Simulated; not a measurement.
# doublet SnClF− at 6 levels

We compute a comparison of 6 runs (UHF/STO-3G, U-wB97M-V/STO-3G, U-wB97X/STO-3G, UBLYP/STO-3G, UCAM-B3LYP/STO-3G, UMP2/STO-3G) of doublet SnClF−. 

Program for the calculation: unnamed code.

59 further runs of the same task are left out: 12 that didn't finish, 47 set aside as unsound or not needed.

### 1 The molecule

SnClF− has 3 atoms, charge -1, and is taken as a doublet. As SMILES of the parent species, `[F][Sn][Cl]`. The shape is that of a PBE0-D4/def2-TZVP optimisation. That shape belongs to the parent species and isn't relaxed for this state.

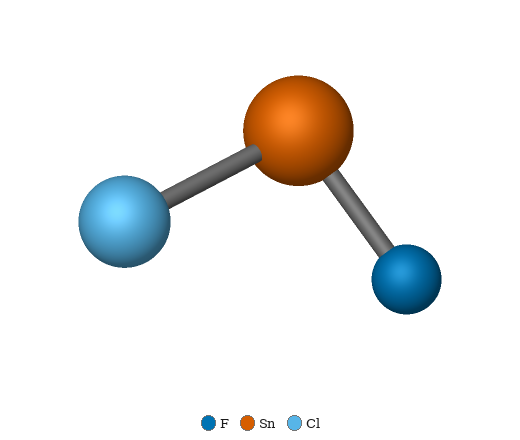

Viewed from a chosen angle; fluorine blue, tin orange, chlorine blue.

### 2 The energy at UHF/STO-3G (run 1)

in.yaml

```yaml
crystal:
  periodic: [false, false, false]
  atoms:
    - {symbol: F, position_ang: [-1.389600, 0.223100, -0.744400]}
    - {symbol: Sn, position_ang: [0.164300, 0.898100, 0.190700]}
    - {symbol: Cl, position_ang: [1.214300, -1.186000, 0.540500]}
basis:
  gaussian: {orbitals: STO-3G}
total_charge: -1
magnetization: {spin_polarized: true, initial_magnetization: 1}
hamiltonian: {xc: hf}
accuracy: high
```

Launch:

```
$ dft run in.yaml --threads 1 --pin off --max-ram 2610MiB --events-out events.jsonl --progress --plain --runs-dir runs
```

The program printed:

```text
Warning: RAYON_NUM_THREADS=1 ignored (pool sized by the plan → 1); use --threads N
Functional definition: HF
  name "HF"
  exchange = exact_x
  correlation = 0
752 factors; integrals over basis functions are off by at most 5.4e-9 eV
mean field evaluation 1: about -177304.7210 eV, gradient 4.7e0 eV
mean field evaluation 2: about -177304.8274 eV, gradient 4.8e0 eV
mean field evaluation 4: about -177305.1719 eV, gradient 7.2e-1 eV
mean field evaluation 8: about -177305.1878 eV, gradient 1.7e-2 eV
mean field -177305.18780675 eV, -6515.8454701254 hartree, gradient 1.4e-8 eV, S^2 0.755983; 0 other end points of the search recorded, 0 dependent functions left out
reference -177305.18780675 eV, -6515.8454701254 hartree; 39, 38 occupied and 2, 3 virtual orbitals, 752 factors
Total energy: -177305.18780675 eV, -6515.8454701254 hartree
```

Wall time 1.1 s (1 thread of Arm Neoverse V1, shared host); peak memory 0.14 GiB.

### 3 A single-point energy at U-wB97M-V/STO-3G (run 2)

run.yaml

```yaml
crystal:
  periodic: [false, false, false]
  atoms:
    - symbol: F
      position_ang: [-1.389600, 0.223100, -0.744400]
    - symbol: Sn
      position_ang: [0.164300, 0.898100, 0.190700]
    - symbol: Cl
      position_ang: [1.214300, -1.186000, 0.540500]
basis:
  gaussian: {orbitals: STO-3G}
total_charge: -1
magnetization: {spin_polarized: true, initial_magnetization: 1}
hamiltonian: {xc: {name: wB97M-V}}
accuracy: high
```

Launch:

```
$ dft run run.yaml --threads 1 --pin off --max-ram 2610MiB --events-out events.jsonl --progress --plain --runs-dir runs
```

The program printed:

```text
Warning: RAYON_NUM_THREADS=1 ignored (pool sized by the plan → 1); use --threads N
Functional definition: wB97M-V
  name "wB97M-V"
  parameter omega = 0.3/bohr
  parameter cx = 0.15
  parameter cx01 = 1.007
  parameter cx10 = 0.259
  parameter css00 = 0.443
  parameter css04 = -1.437
  parameter css10 = -4.535
  parameter css20 = -3.390
  parameter css43 = 4.278
  parameter cos00 = 1.000
  parameter cos10 = 1.358
  parameter cos20 = 2.924
  parameter cos21 = -8.812
  parameter cos60 = -1.390
  parameter cos61 = 9.142
  parameter b = 6.0
  parameter c = 0.01
  gx(w, u) = 1 - cx + cx01*u + cx10*w
  gss(w, u) = css00 + css04*u^4 + css10*w + css20*w^2 + css43*w^4*u^3
  gos(w, u) = cos00 + cos10*w + (cos20 + cos21*u)*w^2 + (cos60 + cos61*u)*w^6
  exchange = spin_sum(e_x_unif_sr(omega)*gx(b97_w, b97_u_x)) + cx*exact_x_sr(omega) + exact_x_lr(omega)
  correlation = spin_sum(e_c_pw_mod_same_spin*gss(b97_w, b97_u_same))
      + integral(e_c_pw_mod_opposite_spin*gos(b97_w_opposite, b97_u_opposite)) + vv10(b, c)
752 factors; integrals over basis functions are off by at most 5.4e-9 eV
158 factors; integrals over basis functions are off by at most 1.3e-9 eV
mean field evaluation 1: about -177390.8021 eV, gradient 6.2e0 eV
mean field evaluation 2: about -177391.0775 eV, gradient 3.0e0 eV
mean field evaluation 4: about -177391.1690 eV, gradient 2.2e-1 eV
mean field evaluation 8: about -177391.1607 eV, gradient 1.2e-2 eV
mean field evaluation 16: about -177391.1607 eV, gradient 1.2e-6 eV
mean field -177391.16074688 eV, -6519.0049174004 hartree, gradient 5.4e-8 eV, S^2 0.750537; 0 other end points of the search recorded, 0 dependent functions left out
reference -177391.16074885 eV, -6519.0049174728 hartree; 39, 38 occupied and 2, 3 virtual orbitals, 752 factors
Total energy: -177391.16074885 eV, -6519.0049174728 hartree
```

Wall time 41 s (1 thread of Arm Neoverse V1, shared host); peak memory 0.63 GiB.

Runs 3 to 5 aren't shown in full; the table further down has their settings and results.

### 4 A single-point energy at UMP2/STO-3G (run 6)

Edit in.yaml of step 2 so:

```diff
@@ -7,6 +7,11 @@
 basis:
-  gaussian: {orbitals: STO-3G}
+  gaussian:
+    orbitals: STO-3G
 total_charge: -1
-magnetization: {spin_polarized: true, initial_magnetization: 1}
-hamiltonian: {xc: hf}
+magnetization:
+  spin_polarized: true
+  initial_magnetization: 1
+correlation:
+  method: mp2
+  frozen_orbitals: {Cl: 5, F: 1, Sn: 18}
 accuracy: high
```

Launch:

```
$ dft run in.yaml --threads 1 --pin off --max-ram 2610MiB --events-out events.jsonl --progress --plain --runs-dir runs
```

The program printed:

```text
Warning: RAYON_NUM_THREADS=1 ignored (pool sized by the plan → 1); use --threads N
[... 4 set-up lines as earlier in the session ...]
752 factors; integrals over basis functions are off by at most 5.4e-9 eV
mean field evaluation 1: about -177304.7210 eV, gradient 4.7e0 eV
mean field evaluation 2: about -177304.8274 eV, gradient 4.8e0 eV
mean field evaluation 4: about -177305.1719 eV, gradient 7.2e-1 eV
mean field evaluation 8: about -177305.1878 eV, gradient 1.7e-2 eV
mean field -177305.18780675 eV, -6515.8454701254 hartree, gradient 1.4e-8 eV, S^2 0.755983; 0 other end points of the search recorded, 0 dependent functions left out
24 core orbitals not correlated: weight in the atoms' cores, before any rotation towards them, 1.000 or more for the frozen orbitals, at most 0.000 for the correlated occupied ones
reference -177305.18780675 eV, -6515.8454701254 hartree; 15, 14 occupied and 2, 3 virtual orbitals, 752 factors
second order -0.85039044 eV of doubles, -0.00000000 eV of singles
Total energy: -177306.03819719 eV, -6515.8767213975 hartree
```

Run time: 1.1 s. Hardware: 1 thread of Arm Neoverse V1, shared host; peak memory 0.14 GiB.

### 5 The series

```
run              level  frozen core orbitals   energy (Eh)   ⟨S²⟩  wall time
  1         UHF/STO-3G                     –  -6515.845470  0.756      1.1 s
  2   U-wB97M-V/STO-3G                     –  -6519.004917  0.751       41 s
  3     U-wB97X/STO-3G                     –  -6518.996995  0.752       18 s
  4       UBLYP/STO-3G                     –  -6518.608846  0.751      3.6 s
  5  UCAM-B3LYP/STO-3G                     –  -6518.978939  0.751      4.8 s
  6        UMP2/STO-3G                    24  -6515.876721  0.756      1.1 s
```

### 6 Summary of results

```
                                           quantity           value
                                run 6: total energy  -6515.87672 Eh
run 6: correlation energy (24 core orbitals frozen)       -31.3 mEh
           run 6: ⟨S²⟩ of the reference determinant           0.756
```

Totals of different functionals can't be ranked against each other. In runs 1, 2, 3, 4, 5, 6 the basis is minimal, so the values are rough. In runs 1, 2, 3, 4, 5, 6 relativity is left out where basis or elements ask for it. All runs together took 70 s, the longest 41 s.
